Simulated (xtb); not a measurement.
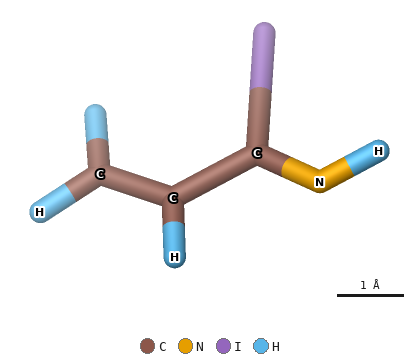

**Figure 1.** The input geometry (stick view, seen at a tilt).

# Single-point calculation of C₃H₄IN

The run: single-point calculation of C₃H₄IN. Method and program: GFN1-xTB (xtb 6.7.1).

The geometry comes from this level: GFN2-xTB.

Input (geom.xyz):
```
9

C     -0.08896     0.88907     1.32265
C     -0.42189    -0.12666     0.53913
C      0.11447    -0.43632    -0.77044
N     -0.26264    -1.43428    -1.39508
I      1.61646     0.96102    -1.56668
H     -0.55298     1.02274     2.28412
H      0.65042     1.62186     1.04420
H     -1.16800    -0.84678     0.84955
H      0.11311    -1.65064    -2.30745
```

File input.inp:
```
$scc
   maxiterations=40
$end
```

Launch command:
```bash
xtb geom.xyz --gfn 1 -I input.inp --parallel 1 | tee xtb.out
```

Output:
```
* xtb version 6.7.1
   ID    Z sym.   atoms
    1    6 C      1-3
    2    7 N      4
    3   53 I      5
    4    1 H      6-9

           -------------------------------------------------
          |                Calculation Setup                |
           -------------------------------------------------

          program call               : xtb geom.xyz --gfn 1 -I input.inp --parallel 1
          coordinate file            : geom.xyz
          omp threads                :                     1

           -------------------------------------------------
          |                 G F N 1 - x T B                 |
           -------------------------------------------------

      * Hamiltonian:
        H0-scaling (s, p, d)           1.850000    2.250000    2.000000
        zeta-weighting                 0.000000
      * Dispersion:
        s8                             2.400000
        a1                             0.630000
        a2                             5.000000
        s9                             0.000000
      * Repulsion:
        kExp                           1.500000
        rExp                           1.000000
      * Coulomb:
        alpha                          2.000000
        third order                    atomic
        anisotropic                    false
      * Halogen bond correction:
        rad-scale                      1.300000
        damping                        0.440000

          ...................................................
          :                      SETUP                      :
          :.................................................:
          :  # basis functions                  34          :
          :  # atomic orbitals                  33          :
          :  # shells                           19          :
          :  # electrons                        28          :
          :  # halogen bonds                     1          :
          :  max. iterations                    40          :
          :  Hamiltonian                  GFN1-xTB          :
          :  restarted?                      false          :
          :  GBSA solvation                  false          :
          :  PC potential                    false          :
          :  electronic temp.          300.0000000     K    :
          :  accuracy                    1.0000000          :
          :  -> integral cutoff          0.2500000E+02      :
          :  -> integral neglect         0.1000000E-07      :
          :  -> SCF convergence          0.1000000E-05 Eh   :
          :  -> wf. convergence          0.2000000E-04 e    :
          :  Broyden damping             0.4000000          :
          :  net charge                          0          :
          :  unpaired electrons                  0          :
          ...................................................

 iter      E             dE          RMSdq      gap      omega  full diag
   1    -15.7697816 -0.157698E+02  0.801E+00    2.97       0.0  T
   2    -15.7798447 -0.100631E-01  0.492E+00    2.66       1.0  T
   3    -15.7623594  0.174853E-01  0.140E+00    3.35       1.0  T
   4    -15.7835946 -0.212353E-01  0.212E-01    3.00       1.0  T
   5    -15.7837098 -0.115156E-03  0.724E-02    2.96       1.0  T
   6    -15.7837428 -0.330074E-04  0.740E-03    2.94       4.5  T
   7    -15.7837433 -0.447586E-06  0.437E-03    2.95       7.6  T
   8    -15.7837435 -0.206037E-06  0.144E-03    2.95      23.1  T
   9    -15.7837435 -0.172399E-07  0.264E-04    2.95     126.2  T
  10    -15.7837435 -0.402599E-09  0.532E-05    2.95     626.2  T
  11    -15.7837435 -0.111964E-10  0.293E-06    2.95   11382.6  T

   *** convergence criteria satisfied after 11 iterations ***

         #    Occupation            Energy/Eh            Energy/eV
      -------------------------------------------------------------
         1        2.0000           -0.8736432             -23.7730
       ...           ...                  ...                  ...
         8        2.0000           -0.5178621             -14.0917
         9        2.0000           -0.5140615             -13.9883
        10        2.0000           -0.4924189             -13.3994
        11        2.0000           -0.4489551             -12.2167
        12        2.0000           -0.4212752             -11.4635
        13        2.0000           -0.4127856             -11.2325
        14        2.0000           -0.4095266             -11.1438 (HOMO)
        15                         -0.3011508              -8.1947 (LUMO)
        16                         -0.2386503              -6.4940
        17                         -0.1983937              -5.3986
        18                         -0.1149759              -3.1287
        19                         -0.0990372              -2.6949
       ...                                ...                  ...
        33                          0.7482625              20.3613
      -------------------------------------------------------------
                  HL-Gap            0.1083758 Eh            2.9491 eV
             Fermi-level           -0.3553387 Eh           -9.6693 eV

 SCC (total)                   0 d,  0 h,  0 min,  0.019 sec
 SCC setup                      ...        0 min,  0.000 sec (  0.954%)
 Dispersion                     ...        0 min,  0.000 sec (  0.300%)
 classical contributions        ...        0 min,  0.000 sec (  0.165%)
 integral evaluation            ...        0 min,  0.004 sec ( 23.054%)
 iterations                     ...        0 min,  0.005 sec ( 26.467%)
 molecular gradient             ...        0 min,  0.009 sec ( 47.120%)
 printout                       ...        0 min,  0.000 sec (  1.812%)

         :::::::::::::::::::::::::::::::::::::::::::::::::::::
         ::                     SUMMARY                     ::
         :::::::::::::::::::::::::::::::::::::::::::::::::::::
         :: total energy             -15.588030437199 Eh    ::
         :: gradient norm              0.044000095798 Eh/a0 ::
         :: HOMO-LUMO gap              2.949056622283 eV    ::
         ::.................................................::
         :: SCC energy               -15.783743478094 Eh    ::
         :: -> electrostatic           0.016668502350 Eh    ::
         :: repulsion energy           0.199330005684 Eh    ::
         :: dispersion energy         -0.003616964789 Eh    ::
         :: halogen bond corr.         0.000000000000 Eh    ::
         :: add. restraining           0.000000000000 Eh    ::
         :: total charge              -0.000000000000 e     ::
         :::::::::::::::::::::::::::::::::::::::::::::::::::::

           -------------------------------------------------
          |                Property Printout                |
           -------------------------------------------------

    * Orbital Energies and Occupations

         #    Occupation            Energy/Eh            Energy/eV
      -------------------------------------------------------------
         1        2.0000           -0.8736432             -23.7730
         2        2.0000           -0.7627000             -20.7541
         3        2.0000           -0.6630379             -18.0422
         4        2.0000           -0.6301531             -17.1473
         5        2.0000           -0.5919547             -16.1079
         6        2.0000           -0.5706908             -15.5293
         7        2.0000           -0.5396575             -14.6848
         8        2.0000           -0.5178621             -14.0917
         9        2.0000           -0.5140615             -13.9883
        10        2.0000           -0.4924189             -13.3994
        11        2.0000           -0.4489551             -12.2167
        12        2.0000           -0.4212752             -11.4635
        13        2.0000           -0.4127856             -11.2325
        14        2.0000           -0.4095266             -11.1438 (HOMO)
        15                         -0.3011508              -8.1947 (LUMO)
        16                         -0.2386503              -6.4940
        17                         -0.1983937              -5.3986
        18                         -0.1149759              -3.1287
        19                         -0.0990372              -2.6949
        20                         -0.0918099              -2.4983
        21                         -0.0738020              -2.0083
        22                         -0.0650508              -1.7701
        23                         -0.0454837              -1.2377
        24                         -0.0319691              -0.8699
        25                         -0.0264818              -0.7206
       ...                                ...                  ...
        33                          0.7482625              20.3613
      -------------------------------------------------------------
                  HL-Gap            0.1083758 Eh            2.9491 eV
             Fermi-level           -0.3553387 Eh           -9.6693 eV

  Mulliken/CM5 charges         n(s)   n(p)   n(d)
     1C    -0.05235 -0.15579   1.057  2.996  0.000
     2C    -0.03682 -0.08905   1.067  2.969  0.000
     3C     0.21919  0.28757   1.101  2.680  0.000
     4N    -0.40124 -0.70045   1.510  3.891  0.000
     5I    -0.05629 -0.03021   1.993  5.070 -0.006
     6H     0.03963  0.09329   0.960  0.000  0.000
     7H     0.02929  0.08466   0.971  0.000  0.000
     8H     0.04858  0.10985   0.951  0.000  0.000
     9H     0.21002  0.40012   0.790  0.000  0.000

Wiberg/Mayer (AO) data.
largest (>0.10) Wiberg bond orders for each atom

 ---------------------------------------------------------------------------
     #   Z sym  total        # sym  WBO       # sym  WBO       # sym  WBO
 ---------------------------------------------------------------------------
     1   6 C    3.994 --     2 C    1.912     6 H    0.979     7 H    0.971
                             4 N    0.113
     2   6 C    3.994 --     1 C    1.912     3 C    1.094     8 H    0.959
     3   6 C    3.933 --     4 N    1.910     2 C    1.094     5 I    0.893
     4   7 N    3.126 --     3 C    1.910     9 H    0.937     5 I    0.151
                             1 C    0.113
     5  53 I    1.149 --     3 C    0.893     4 N    0.151
     6   1 H    1.006 --     1 C    0.979
     7   1 H    1.032 --     1 C    0.971
     8   1 H    1.006 --     2 C    0.959
     9   1 H    0.984 --     4 N    0.937
 ---------------------------------------------------------------------------

Topologies differ in total number of bonds
Writing topology from bond orders to xtbtopo.mol

 dipole moment from electron density (au)
     X       Y       Z
   0.2174   0.2891   0.0021  total (Debye):    0.919

           -------------------------------------------------
          | TOTAL ENERGY              -15.588030437199 Eh   |
          | GRADIENT NORM               0.044000095798 Eh/α |
          | HOMO-LUMO GAP               2.949056622283 eV   |
           -------------------------------------------------

------------------------------------------------------------------------
------------------------------------------------------------------------
 total:
 *  cpu-time:     0 d,  0 h,  0 min,  0.033 sec
 * ratio c/w:     1.000 speedup
 SCF:
 *  cpu-time:     0 d,  0 h,  0 min,  0.019 sec
 * ratio c/w:     0.999 speedup
```

Standard error:
```
normal termination of xtb
```

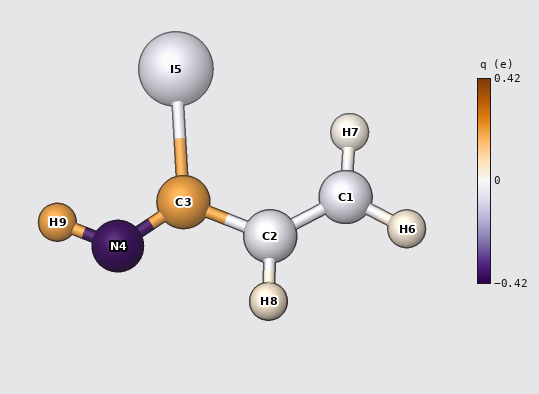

**Figure 2.** Mulliken charges, as the colour of each atom (ball-and-stick view, seen at an oblique angle; atoms are numbered from 1 in the order of the input). By element: C −0.05 to +0.22, N −0.40, I −0.06 and H +0.03 to +0.21 e.

Results in brief:

```json
{"quantity": "outcome", "value": "converged"}
{"quantity": "electrons treated", "value": "28"}
{"quantity": "total energy", "value": "−15.588030 hartree"}
{"quantity": "dispersion energy", "value": "−0.003617 hartree"}
{"quantity": "basis functions", "value": "34"}
{"quantity": "HOMO", "value": "−11.14 eV"}
{"quantity": "LUMO", "value": "−8.19 eV"}
{"quantity": "dipole moment", "value": "0.92 D"}
{"quantity": "hardware", "value": "1 thread of Intel Xeon @ 2.50GHz (Skylake/Cascade Lake), 189 GiB of memory available, shared host"}
{"quantity": "peak memory", "value": "0.072 GiB"}
```

Remarks:

Settings chosen away from the usual ones: method = gfn1-xtb; task = energy; x = {"max_iter": 40}.
